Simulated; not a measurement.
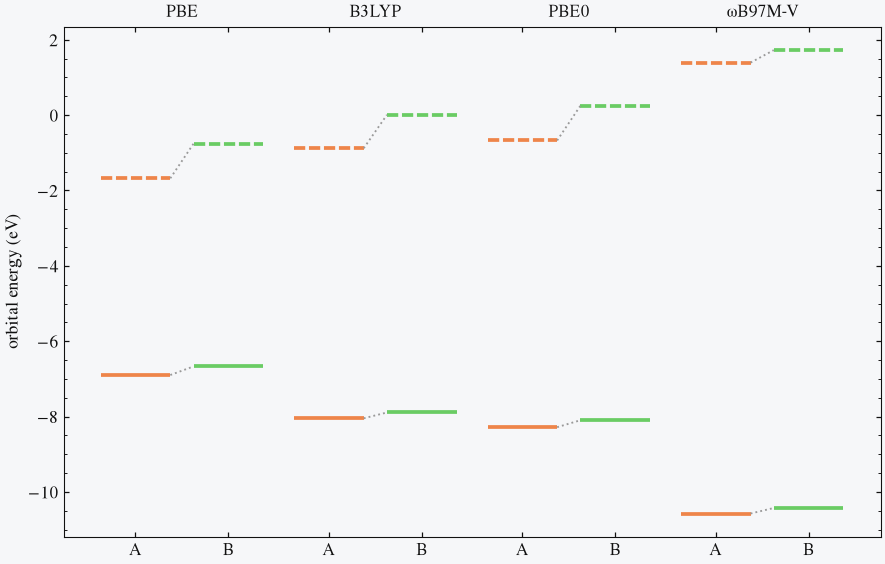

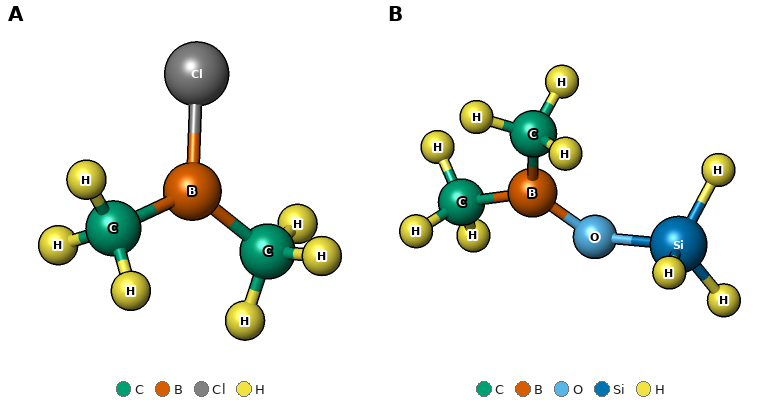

One change: A, C₂H₆BCl (SMILES CB(C)Cl), becomes B, C₂H₉BOSi (SMILES CB(C)O[SiH3]). Cl on B is replaced by SiH₃O (bound through O). HOMO (solid) and LUMO (dashed) computed in def2-TZVPP at PBE0-D4/def2-TZVP geometries, both minima by their frequencies, gas phase. Empty levels above zero depend strongly on the basis.

> What does the change do to HOMO and LUMO?

PBE: the HOMO rises by 0.23 eV, the LUMO rises by 0.92 eV, and the separation goes from 5.22 to 5.91 eV. B3LYP: the HOMO rises by 0.15 eV, the LUMO rises by 0.89 eV, and the separation goes from 7.17 to 7.90 eV. PBE0: the HOMO rises by 0.18 eV, the LUMO rises by 0.92 eV, and the separation goes from 7.61 to 8.35 eV. ωB97M-V: the HOMO rises by 0.15 eV, the LUMO rises by 0.33 eV, and the separation goes from 11.97 to 12.15 eV.

> Do the functionals agree on the effect?

They agree on the direction for both levels; the HOMO shift lies between 0.15 and 0.23 eV and the LUMO shift between 0.33 and 0.92 eV, while the separations themselves differ by up to 6.7 eV between functionals.

Note: one conformer of each flexible molecule.
